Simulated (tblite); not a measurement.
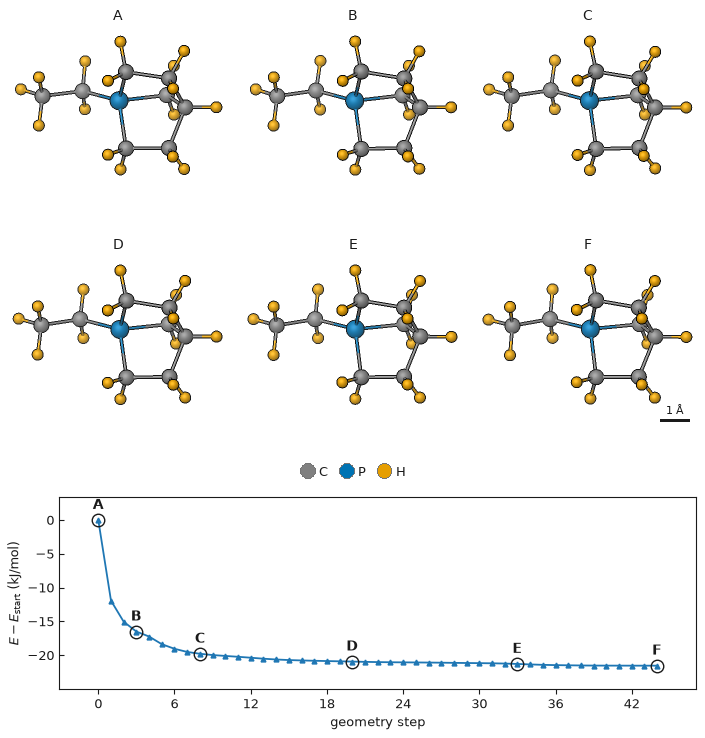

Frames of a relaxation of C8H16P (charge +1), marked on the history of the run. The picture is a ball-and-stick view, seen at a tilt.

These are results of GFN2-xTB geometry optimisation, gas phase in tblite 0.8.0, not measurements. 

> What happens along the run?

After 44 geometry steps the energy has fallen by 21.5 kJ/mol. An H atom moves most after the best rigid fit: 0.18 Å. By element the largest moves are H 0.18 Å, C 0.12 Å, P 0.11 Å. Some distances before and after: C–P 1.722 → 1.819 Å, C–P 1.774 → 1.816 Å, C–C 1.559 → 1.539 Å, C–H 1.072 → 1.091 Å. Bond angles that change, for instance: C–P–C 116.0° → 122.7°, C–C–H 107.7° → 111.3°, C–C–P 113.8° → 110.3°. The run took 0.32 s on 1 thread of Arm Neoverse V2 (shared host). From step 0 to 3: a C atom moves most (0.07 Å), energy −16.5 kJ/mol. From step 3 to 8: an H atom moves most (0.06 Å), energy −3.28 kJ/mol. From step 8 to 20: H atoms move most (0.05 Å), energy −1.15 kJ/mol. From step 20 to 33: an H atom moves most (0.05 Å), energy −0.35 kJ/mol. From step 33 to 44: H atoms move most (0.06 Å), energy −0.26 kJ/mol.

```
step  E − E(0), kJ/mol
   0              0.00
   1            -11.93
   2            -15.04
   3            -16.50
   4            -17.23
   5            -18.36
   6            -19.04
   7            -19.51
   8            -19.78
   9            -19.97
  10            -20.10
  12            -20.36
  14            -20.63
  15            -20.71
  17            -20.82
  19            -20.90
  21            -20.98
  23            -21.04
  24            -21.05
  26            -21.08
  28            -21.12
  30            -21.17
  31            -21.19
  33            -21.29
  35            -21.42
  37            -21.49
  39            -21.53
  40            -21.53
  42            -21.54
  44            -21.54
```
